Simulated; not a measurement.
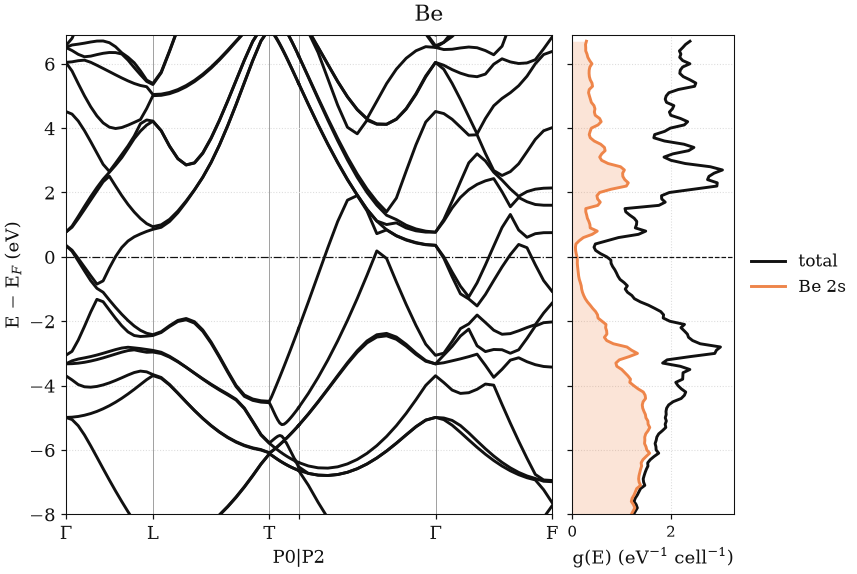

Write a caption that states what the plot shows.

Band structure and density of states of Be, space group R32, 8 atoms in the cell. Level of theory: DFT LDA, scalar-relativistic, plane waves, PAW, no spin polarisation, 12×12×12 k mesh, 420 eV cutoff, Gaussian smearing of 0.1 eV. Energies are counted from the Fermi level. The partial curves are projected on Löwdin-orthogonalised atomic shells; they sum to less than the total at higher energies, where shells without a projector contribute.

A metal: 3 bands cross the Fermi level along this path. Bands cross the Fermi level on Γ–L, P2–Γ and Γ–F, and not on L–T and T–P0. At Γ the nearest levels lie 3.06 eV below and 0.36 eV above the Fermi level. The density of states at the Fermi level is about 0.66 per eV and cell (mean within 0.25 eV), or 0.082 per atom.

The structure is an invented one, so it need not be a known or stable phase. The cell is at −5 GPa in this functional.

Run time: the LDA single point behind this (8 atoms in its input) took 60 s on 4 threads of Arm Neoverse V2, with a peak memory of 0.64 GiB. Command: `dft run input.yaml --threads 4 --pin off --max-ram 8192MiB --backend cpu --events-out ev --progress --plain --runs-dir out`. The host was shared, and the program was a development build.
